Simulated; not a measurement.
# Charge state 0 of Bi_O in HfO2 (Pca2_1), part 2 of 2

Wanted: the geometry of Bi_O at charge 0 in HfO2 (Pca2_1), and the states that it brings. We take a cell of 48 host atoms with 1 O taken out and 1 Bi put in.

Plane-wave PAW DFT, PBEsol and LDA; relaxation and single points of a defect supercell.

So far: Set-up; Geometry, PBEsol.

## Step 2: Geometry, PBEsol (continued)

Level of this step: plane-wave PAW DFT, PBEsol; relaxation of all atoms of a defect supercell.

Step by step:

| step | energy less that of the first step (eV) | largest force component (eV/Å) |
| --- | --- | --- |
| 1 | 0.0000 | 27.7095 |
| 2 | -8.6115 | 11.4027 |
| 3 | -13.8482 | 4.9273 |
| 4 | -16.4094 | 0.9220 |
| 5 | -16.9991 | 1.3622 |
| 6 | -17.2130 | 0.4660 |
| 7 | -17.2449 | 0.0829 |
| 8 | -17.2512 | 0.0864 |
| 9 | -17.2537 | 0.0293 |
| 10 | -17.2546 | 0.0203 |
| 11 | -17.2548 | 0.0081 |

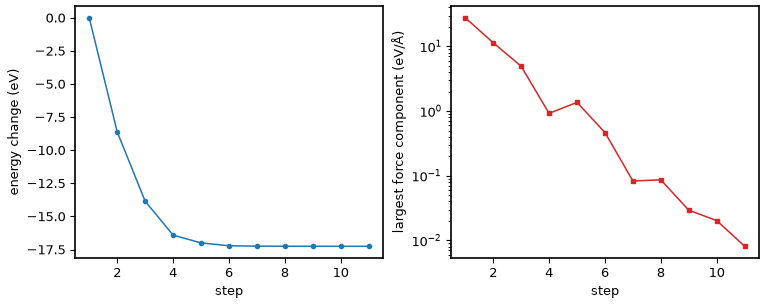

Energy and largest force along the relaxation.

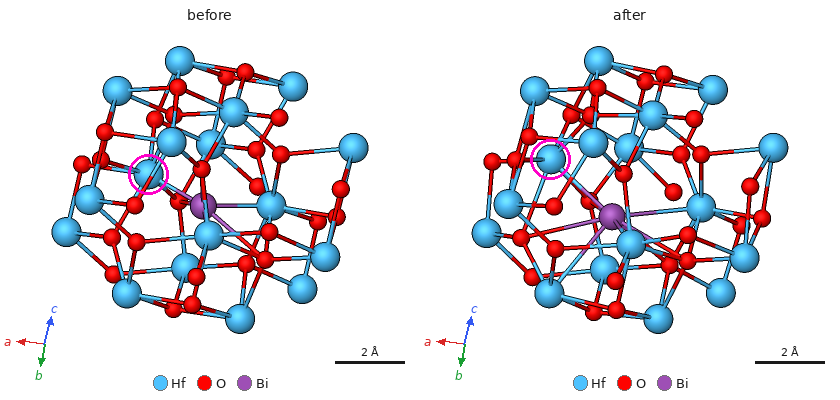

Before and after: the atoms that start within 5 Å of the centre. Hf14, which moves most, is ringed if it is among them.

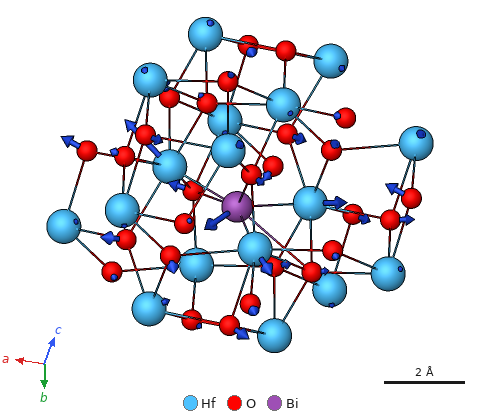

Displacements in the relaxation from the typed sites near the centre, exaggerated, the mean shift taken out; the longest in the cell stands for 0.70 Å.

The atoms that moved most (Å, from the sites as typed, ahead of the random displacement, the mean shift of all atoms taken out):

| atom | dx | dy | dz | length |
| --- | --- | --- | --- | --- |
| Hf14 | -0.081 | 0.681 | 0.125 | 0.697 |
| Bi24 | -0.383 | -0.045 | 0.306 | 0.492 |
| Hf9 | -0.025 | -0.178 | -0.301 | 0.351 |
| Hf8 | 0.221 | -0.251 | 0.060 | 0.340 |
| O42 | -0.114 | 0.255 | 0.118 | 0.303 |
| O18 | 0.074 | 0.170 | 0.235 | 0.299 |
| O48 | 0.167 | -0.198 | -0.048 | 0.263 |
| O31 | -0.118 | 0.188 | 0.137 | 0.261 |

The largest force component ends at 0.0081 eV/Å, within the tolerance of 0.01 eV/Å. The energy fell by 17.25 eV, counted from the randomly displaced start.

Neighbours of Bi24 at the end:

| atom | distance (Å) |
| --- | --- |
| O31 | 2.540 |
| Hf14 | 2.544 |
| Hf8 | 2.677 |
| Hf9 | 2.682 |
| O39 | 2.692 |
| O18 | 2.780 |
| O34 | 2.789 |
| O26 | 2.917 |
| Hf12 | 2.951 |

## Step 3: Single point

The relaxed structure is kept and the sampling changed to a 2×2×2 shifted mesh. This run also reports how far each state near the gap is spread, and the spin density at the nuclei.

The sampling is now a 2×2×2 shifted mesh.

Contents of q0_M1.point/input.yaml:

```yaml
crystal:
  checkpoint: "../q0_M1.relax.run"
  host: checkpoint
basis:
  ecutwfc: 420
  xc_grid: 2
hamiltonian:
  xc: pbesol
kpoints:
  mp_grid: { grid: [2, 2, 2], shift: [0.5, 0.5, 0.5] }
magnetization:
  spin_polarized: true
  initial_magnetization: 1
  spin_locking: { lock_magnetization: hard }
scf:
  occupations: { method: fermi_dirac, width: 0.01 }
  max_iter: 80
output:
  forces: true
  eigenvalues: true
  charged_corrections:
    epsilon: [5.05, 5.3, 5.05]
    static_epsilon: [19.9, 24.72, 22.19]
    defect_position: [0.769192, 0.621044, 0.78017]
  eigenstates: { localisation: true }
  populations: true
  efg: {}
  band_densities: [{ bands: [v1, v1] }, { bands: [c1, c1] }]
  write_density: true
  write_potential: true
  volumetric_format: npy
checkpoint:
  read: "../q0_M1.relax.run"
  write: "../q0_M1.point.run"
  compress: false
  write_wavefunctions: false
  write_every: 100000
```

The run is started by

```bash
> dft run input.yaml --threads 4 --pin off --max-ram 6594MiB --backend cpu --events-out ev --progress --plain --runs-dir out
```

Numbers of over 12 decimals in the logs are rounded to 6 here.

Output:

```text
[...]
crystal.checkpoint: the structure is that of <dir>, a `relax` run, at its step 11: its result, under pbesol at a charge of 0 e; 48 atoms read, 0 with a starting moment; crystal.structure_sha256 for this input is
Hf, Bi: output.efg is read without spin–orbit coupling, which moves field gradients at and beside such atoms by some per cent and up to a factor of two; PAW files take it under magnetization.noncollinear and magnetization.spin_orbit
[...]
Crystal: 48 atoms, lattice volume = 528.997 Å³
Basis set: ecut = 420 eV, 10365 PW (Γ), exchange–correlation on 120×120×120 points (8 copies of the dense FFT grid, shifted against one another)
Bands: 371, of which v1, the nominal top of the filled ones, is band 309 counted from 1 (308 counted from 0)
Symmetry: 1 space group operations
[...]
k-points: 4 of 8 (time reversal used)
[...]
Stability of the state it starts from, as read at its close in the collinear treatment: not read negative (Ritz values of 1 − χ₀K, real part plus size of imaginary part, from 1.1 to 1.5, by its mixing steps under no symmetry); [...]
Starting moments: Σ|m| = 1 μB on 48 of 48 sites; this step starts from the density that it was given
[...]
iter 1 solved again at ethr=4.09e-6 eV; its pass at ethr=3.10e-3 eV (dr2=2.52e-2 eV) is discarded
[...]
SCF iter   9: F=-279274.241096 eV  HF=-279274.241096 eV  |F-HF|=1.88e-8  |Δ(HF+E_count)|=   4.89e-9  Δρ=1.07e-6 (↑1.02e-6 ↓1.07e-6)  dr2=1.96e-8  dr2_m=1.34e-10  M=1.000 μB ∫|m|=1.067 μB  ethr=7.60e-12  ⟨swp⟩=8.0  Hψ=18214  notcnv=0
SCF 1 converged in 9 iterations: F = -279274.241096 eV  dr2 = 1.96e-8
[...]
SCF converged after 9 iterations
[...]
Magnetization: 1.0000 μB (309.0000 up, 308.0000 down)
Absolute magnetization: 1.0755 μB (∫|ρ↑−ρ↓|, with the PAW one-centre terms)
[...]
Per-site moments (μB) at R_I (Å): [(0.00568132, 0.828441), (0.000222265, 0.826462), (0.00448536, 0.825270), [... 45 left out ...]
Free energy (F): -279274.241096 eV
[...]
Internal energy: -279274.241096 eV  (E = F + TS)
E sigma→0 (E₀):  -279274.241096 eV
Fermi energy:    18.607528 (↑ 19.127509, ↓ 18.321727) eV
[...]
--- Forces (eV/Å), atoms counted from 1 ---
  atom   1  Hf    -0.11775420    -0.01520336    -0.23191399
  atom   2  Hf     0.00392761    -0.18820436    -0.05907015
  [... 5 atoms left out ...]
  atom   8  Hf     0.20278286     0.02996832     0.00154363
  atom   9  Hf    -0.01913112     0.06693318    -0.13535235
  [... 4 atoms left out ...]
  atom  14  Hf     0.12178073     0.12290053    -0.11659819
  [... 9 atoms left out ...]
  atom  24  Bi     0.16610055    -0.03521491    -0.06805597
  [... 2 atoms left out ...]
  atom  27  O     -0.07288339    -0.10195228    -0.15693708
  [... 3 atoms left out ...]
  atom  31  O     -0.17848420     0.06161581     0.07547316
  atom  32  O      0.06048327    -0.01263361     0.08332599
  [... 1 atom left out ...]
  atom  34  O     -0.19017497    -0.04954403     0.04233226
  [... 1 atom left out ...]
  atom  36  O     -0.04437064     0.10339336     0.03001870
  [... 2 atoms left out ...]
  atom  39  O     -0.01170234    -0.04342016     0.04386022
  [... 9 atoms left out ...]
  max |Σ_I F_I| component: 2.53e-5 eV/Å
--- PAW observables at the nuclei: V_zz in 10²¹ V/m², potentials from the cell's mean, atoms counted from 1 ---
  [... 14 lines on atoms farther from the defect left out ...]
  atom   8  Hf V_zz =   +18.316420   η = 0.3610   by run symmetry: allowed
            electrostatic potential = -14181.471919 V   contact ρ = 7519047.673333 e/Å³   contact ρ_s (e/Å³): all electrons +3.908539, valence +3.897093
  atom   9  Hf V_zz =   +21.474392   η = 0.5455   by run symmetry: allowed
[...]
atom  14  Hf V_zz =   +41.191123   η = 0.6703   by run symmetry: allowed
[...]
atom  24  Bi V_zz =  +118.609654   η = 0.4168   by run symmetry: allowed
[...]
atom  27  O  V_zz =    -3.653144   η = 0.2714   by run symmetry: allowed
[...]
atom  31  O  V_zz =    -2.187444   η = 0.6742   by run symmetry: allowed
[...]
atom  32  O  V_zz =    -2.851248   η = 0.1979   by run symmetry: allowed
[...]
atom  34  O  V_zz =    +2.627431   η = 0.8422   by run symmetry: allowed
[...]
atom  36  O  V_zz =    +1.593593   η = 0.5074   by run symmetry: allowed
[...]
atom  39  O  V_zz =    +2.412275   η = 0.6466   by run symmetry: allowed
[...]
--- Band table (eV; the first three rows and the last of 8) ---
[...]
[... further k-points left out ...]
--- Löwdin populations: 48 sites ---
  site symbol       q [e]    m [muB]
     0     Hf     24.6182     0.0157
     1     Hf     24.6783     0.0004
  [... 5 atoms left out ...]
     7     Hf     24.7943     0.1362
     8     Hf     24.8561     0.0093
  [... 4 atoms left out ...]
    13     Hf     24.9732     0.0039
  [... 9 atoms left out ...]
    23     Bi     14.8596     0.4523
  [... 2 atoms left out ...]
    26      O      6.6322     0.0063
  [... 3 atoms left out ...]
    30      O      6.6597     0.1289
    31      O      6.6584     0.0285
  [... 1 atom left out ...]
    33      O      6.6490     0.0021
  [... 1 atom left out ...]
    35      O      6.6320     0.0042
  [... 2 atoms left out ...]
    38      O      6.6457     0.0430
  [... 9 atoms left out ...]
  spilling = 0.002552 (of n_electrons = 617.000000)
--- Band densities, each state counted as filled ---
  window                                       electrons  max residual (eV)  cut levels
  bands: [v1, v1]                    1.000000 + 1.000000             9.2e-5           0
  bands: [c1, c1]                    1.000000 + 1.000000             5.1e-5           0
```

The job ended after 2.7 min (4 threads of Arm Neoverse V2, shared host; peak memory 4.1 GiB; 10 min of CPU time).

In the SCF lines HF is the Harris–Foulkes energy and dr2 the Hartree energy of the density residual, in eV; the loop may stop once dr2 is under the threshold and the program's other checks hold. Hψ counts applications of the Hamiltonian.

Under PBEsol at a 2×2×2 shifted mesh the largest force component on this structure is 0.24 eV/Å, so it isn't at rest in these settings.

States next to the filling edge at the first k-point, on the run's own zero (eigenstates.tsv). The participation number counts the atoms that a state is spread over, of 48; bands count from 0.

| spin | band | energy (eV) | occupation | participation | largest share on | share |
| --- | --- | --- | --- | --- | --- | --- |
| down | 302 | 15.225 | 1.00 | 19.1 | O29 | 0.10 |
| down | 303 | 15.295 | 1.00 | 15.5 | O18 | 0.18 |
| down | 304 | 15.319 | 1.00 | 19.7 | O29 | 0.14 |
| down | 305 | 15.467 | 1.00 | 9.0 | O27 | 0.23 |
| down | 306 | 17.428 | 1.00 | 7.1 | Bi24 | 0.35 |
| down | 307 | 17.772 | 1.00 | 6.6 | Bi24 | 0.32 |
| down | 308 | 18.824 | 0.00 | 6.9 | Bi24 | 0.33 |
| down | 309 | 19.956 | 0.00 | 21.8 | Hf14 | 0.13 |
| down | 310 | 20.054 | 0.00 | 26.6 | Hf10 | 0.09 |
| down | 311 | 20.191 | 0.00 | 25.1 | Hf13 | 0.09 |
| down | 312 | 20.320 | 0.00 | 27.4 | Hf16 | 0.08 |
| up | 303 | 15.274 | 1.00 | 17.3 | O18 | 0.16 |
| up | 304 | 15.306 | 1.00 | 19.3 | O29 | 0.14 |
| up | 305 | 15.458 | 1.00 | 8.7 | O27 | 0.24 |
| up | 306 | 17.305 | 1.00 | 7.0 | Bi24 | 0.35 |
| up | 307 | 17.669 | 1.00 | 6.7 | Bi24 | 0.32 |
| up | 308 | 18.340 | 1.00 | 6.4 | Bi24 | 0.34 |
| up | 309 | 19.926 | 0.00 | 22.2 | Hf14 | 0.13 |
| up | 310 | 20.041 | 0.00 | 26.8 | Hf10 | 0.09 |
| up | 311 | 20.172 | 0.00 | 25.1 | Hf13 | 0.09 |
| up | 312 | 20.298 | 0.00 | 27.1 | Hf16 | 0.09 |
| up | 313 | 20.475 | 0.00 | 27.9 | Hf13 | 0.08 |

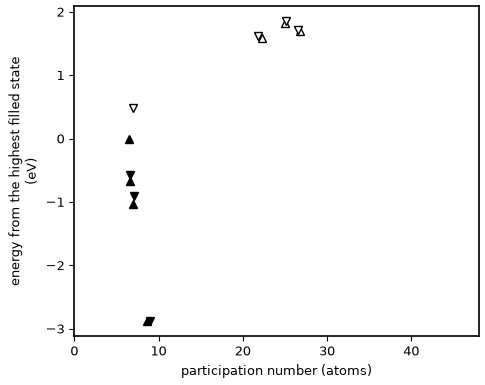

States next to the filling edge at the first k-point: energy against spread. Filled marks are occupied, open marks empty; triangles up and down are the spins.

Under PBEsol at the first k-point of a 2×2×2 shifted mesh, the highest filled state is spin up, spread over 6 of 48 atoms, and the lowest empty one, 0.48 eV above it, is spin down, spread over 7 of 48 atoms.

Valence electrons by atom (Löwdin), nearest atoms first, with the excess over far atoms of the same element, which can also hold differences between inequivalent host sites (the log counts sites from 0):

| atom | distance from the centre (Å) | electrons | excess |
| --- | --- | --- | --- |
| Bi24 | 0.49 | 14.860 | - |
| Hf8 | 2.45 | 24.794 | 0.148 |
| Hf9 | 2.47 | 24.856 | 0.210 |
| O34 | 2.60 | 6.649 | 0.024 |
| O32 | 2.65 | 6.658 | 0.033 |
| Hf14 | 2.70 | 24.973 | 0.327 |
| O39 | 2.86 | 6.646 | 0.021 |
| O27 | 2.86 | 6.632 | 0.007 |

The largest moments in the atoms' spheres: Bi24 0.17, O31 0.12, Hf8 0.05, O39 0.04, O32 0.03, O26 0.02 μB.

Isotropic hyperfine couplings from the contact spin densities (Fermi contact term with core polarisation, no dipolar part), the largest:

| atom | isotope | distance from the centre (Å) | contact spin density (e/Å³) | A (MHz) |
| --- | --- | --- | --- | --- |
| Bi24 | 209Bi | 0.49 | 3.70 | 400.9 |
| Hf8 | 177Hf | 2.45 | 3.91 | 105.1 |
| O31 | 17O | 2.88 | 0.723 | -64.9 |
| O39 | 17O | 2.86 | 0.443 | -39.8 |
| O32 | 17O | 2.65 | 0.231 | -20.8 |
| O44 | 17O | 3.49 | 0.146 | -13.1 |
| Hf1 | 177Hf | 4.19 | 0.471 | 12.7 |
| O26 | 17O | 2.98 | 0.111 | -9.9 |
| Hf14 | 177Hf | 2.70 | -0.341 | -9.2 |
| O43 | 17O | 4.38 | 0.0970 | -8.7 |

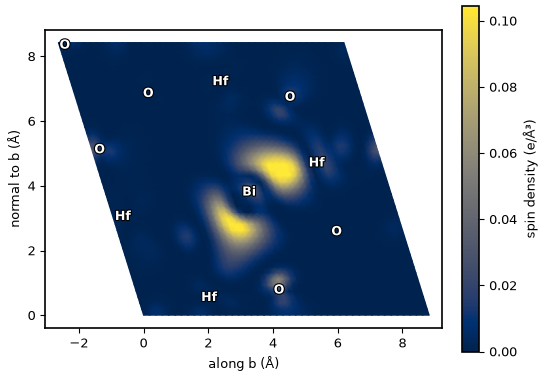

Spin density in the bc plane at fractional x = 0.769, through the centre, with atoms of Hf and O and Bi within 0.45 Å of it.

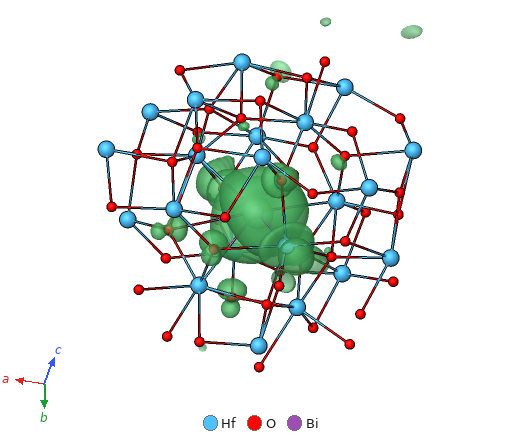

Surface of spin density = 0.011 e/Å³, which holds about 70 % of the integral of its size. Atoms within 5.5 Å of the centre are drawn.

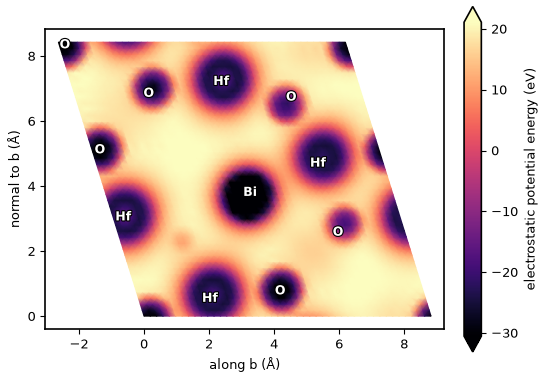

Electrostatic potential energy in the bc plane at fractional x = 0.769, through the centre, with atoms of Hf and O and Bi within 0.45 Å of it. With pseudopotentials it is smooth inside the atoms' cores, unlike the true potential.

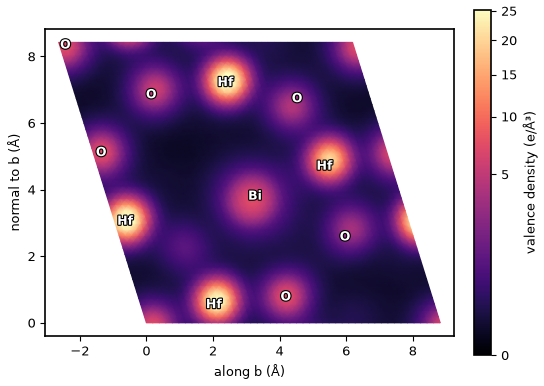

Valence density in the bc plane at fractional x = 0.769, through the centre, with atoms of Hf and O and Bi within 0.45 Å of it. It is the smooth field of the valence electrons, not physical close to the nuclei. The colour scale is stretched toward low values.

## Step 4: Levels and charges at this geometry, LDA

LDA on the same structure is run to see how far the result rests on the functional, though not on the errors that semilocal functionals share; the sampling changes too, to the zone centre alone, so differences hold both changes. This run also reports how far each state near the gap is spread, and the spin density at the nuclei.

The sampling is now the zone centre alone.

q0_M1.lda/input.yaml, as its differences from q0_M1.point/input.yaml of step 3:

```diff
@@ -7,5 +7,5 @@
 hamiltonian:
-  xc: pbesol
+  xc: lda
 kpoints:
-  mp_grid: { grid: [2, 2, 2], shift: [0.5, 0.5, 0.5] }
+  mp_grid: { grid: [1, 1, 1] }
 magnetization:
@@ -32,4 +32,3 @@
 checkpoint:
-  read: "../q0_M1.relax.run"
-  write: "../q0_M1.point.run"
+  write: "../q0_M1.lda.run"
   compress: false
```

Output:

```text
[...]
Crystal: 48 atoms, lattice volume = 528.997 Å³
Basis set: ecut = 420 eV, 10365 PW (Γ), exchange–correlation on 120×120×120 points (8 copies of the dense FFT grid, shifted against one another)
Bands: 371, of which v1, the nominal top of the filled ones, is band 309 counted from 1 (308 counted from 0)
Symmetry: 1 space group operations
[...]
k-points: 1
[...]
Starting moments: Σ|m| = 1 μB on 1 of 48 sites
[...]
SCF iter   1: F=—  HF=-277025.537239 eV  |F-HF|=—  |Δ(HF+E_count)|=         —  Δρ=5.05e-2 (↑4.95e-2 ↓5.05e-2)  dr2=5.69e1  dr2_m=6.17e-2  M=1.000 μB ∫|m|=1.025 μB  β_m=0.30  ethr=3.10e-3  ⟨swp⟩=6.0  Hψ=2200  notcnv=0  defer=67
[...]
--- Löwdin populations: 48 sites ---
  site symbol       q [e]    m [muB]
     0     Hf     24.6518     0.0258
     1     Hf     24.7218    -0.0003
  [... 5 atoms left out ...]
     7     Hf     24.8265     0.1436
     8     Hf     24.8885     0.0100
  [... 4 atoms left out ...]
    13     Hf     25.0051     0.0079
  [... 9 atoms left out ...]
    23     Bi     14.8498     0.4339
  [... 2 atoms left out ...]
    26      O      6.6166     0.0052
  [... 3 atoms left out ...]
    30      O      6.6404     0.1266
    31      O      6.6421     0.0280
  [... 1 atom left out ...]
    33      O      6.6347     0.0054
  [... 1 atom left out ...]
    35      O      6.6173     0.0037
  [... 2 atoms left out ...]
    38      O      6.6342     0.0308
  [... 9 atoms left out ...]
  spilling = 0.002477 (of n_electrons = 617.000000)
--- Band densities, each state counted as filled ---
  window                                       electrons  max residual (eV)  cut levels
  bands: [v1, v1]                    1.000000 + 1.000000             1.2e-5           0
  bands: [c1, c1]                    1.000000 + 1.000000             1.1e-5           0
[key lines of the parts left out:]
SCF converged after 14 iterations
Magnetization: 1.0000 μB (309.0000 up, 308.0000 down)
Free energy (F): -277010.553076 eV
Fermi energy:    18.329740 (↑ 18.867856, ↓ 18.043687) eV
```

The job ended after 28 s (4 threads; peak memory 1.4 GiB; 1.7 min of CPU time).

Under LDA at the zone centre alone the largest force component on this structure is 0.12 eV/Å, so it isn't at rest in these settings.

Under LDA at the zone centre alone, the highest filled state is spin up, spread over 7 of 48 atoms, and the lowest empty one, 0.35 eV above it, is spin down, spread over 7 of 48 atoms.

The largest moments in the atoms' spheres: Bi24 0.16, O31 0.11, Hf8 0.05, O39 0.03, O32 0.03, O18 0.02 μB.

Isotropic hyperfine couplings from the contact spin densities (Fermi contact term with core polarisation, no dipolar part), the largest:

| atom | isotope | distance from the centre (Å) | contact spin density (e/Å³) | A (MHz) |
| --- | --- | --- | --- | --- |
| Bi24 | 209Bi | 0.49 | 4.83 | 523.1 |
| Hf8 | 177Hf | 2.45 | 3.12 | 83.7 |
| O31 | 17O | 2.88 | 0.718 | -64.5 |
| O39 | 17O | 2.86 | 0.402 | -36.1 |
| O32 | 17O | 2.65 | 0.135 | -12.1 |

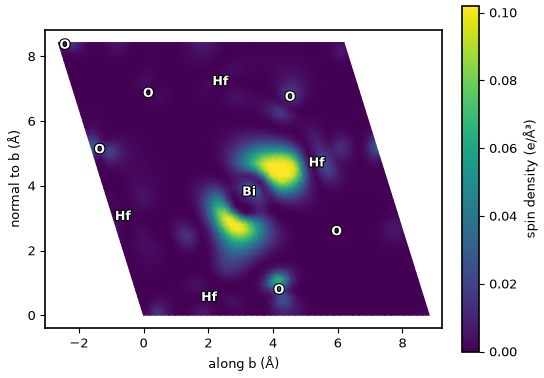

Spin density in the bc plane at fractional x = 0.769, through the centre, with atoms of Hf and O and Bi within 0.45 Å of it.

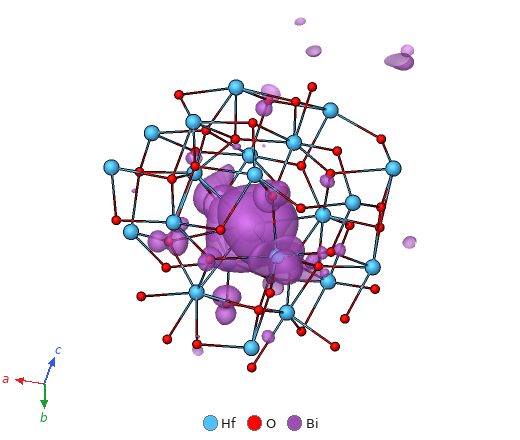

Surface of spin density = 0.0099 e/Å³, which holds about 70 % of the integral of its size. Atoms within 5.5 Å of the centre are drawn.

## Step 5: Results

| Property | Result |
| --- | --- |
| charge | 0 |
| total moment | 1.00 μB, locked in the input |
| energy gained in the first finished relaxation of this state as set up | 17.25 eV, from the randomly displaced start |
| largest displacement from the ideal sites (PBEsol) | 0.70 Å |
| neighbours of Bi24 (PBEsol) | O 2.54, Hf 2.54, Hf 2.68, Hf 2.68, O 2.69, O 2.78, O 2.79 Å |
| move of Bi24 off its site | 0.49 Å |
| highest filled state at the first k-point (PBEsol, 2×2×2 shifted mesh) | spin up, spread over 6 of 48 atoms |
| lowest empty state at the first k-point (PBEsol, 2×2×2 shifted mesh) | 0.48 eV above it, spin down, spread over 7 of 48 atoms |
| highest filled state at the first k-point (LDA, zone centre alone) | spin up, spread over 7 of 48 atoms |
| lowest empty state at the first k-point (LDA, zone centre alone) | 0.35 eV above it, spin down, spread over 7 of 48 atoms |
| largest contact hyperfine coupling (LDA, zone centre alone) | 523 MHz (209Bi, Bi24) |

In words: At charge 0 the cell relaxes by 17.25 eV from its start (a figure that depends in part on that start) in its first finished relaxation; after the last one (PBEsol) atoms stand up to 0.70 Å from the ideal sites; at the first k-point (PBEsol, 2×2×2 shifted mesh) the highest filled state is spread over 6 of 48 atoms and the lowest empty one lies 0.48 eV above it. The energy fell by 17.255 eV from the randomly displaced start; against the sites as typed, Hf14 ends farthest off, by 0.70 Å, once the mean shift is taken out. Atoms in the farther half of the cell moved by 0.10 Å (median): the host may distort by itself, the coarse k-points may move its atoms, or the cell is too small for the defect's strain, so these moves and energies may not be those of an isolated defect. Under PBEsol at a 2×2×2 shifted mesh the largest force component on this structure is 0.24 eV/Å, so it isn't at rest in these settings. Limits (PBEsol results): the images are only 8.8 Å apart; PBEsol makes the gap too small and tends to spread out bound carriers; spin–orbit coupling, which can matter with heavy atoms, is left out; force components of up to 0.24 eV/Å remain in a run at the final settings.

[Logs are printed without paths, hosts, clocks, repeated set-up lines and the standing remarks that a program may print on its own settings, such as how far it seeks lower states.]

[Hosts, paths, dates, database ids (printed as entryN), source tags and the programs' standing remarks are cut or masked in the printed files.]

[A defect's name tells the site on which it was built; relaxed atoms can leave that site.]

[For some hosts the program warned that the k-mesh of the response run may be too coarse for force constants and the static dielectric constant; such warnings are not shown here.]
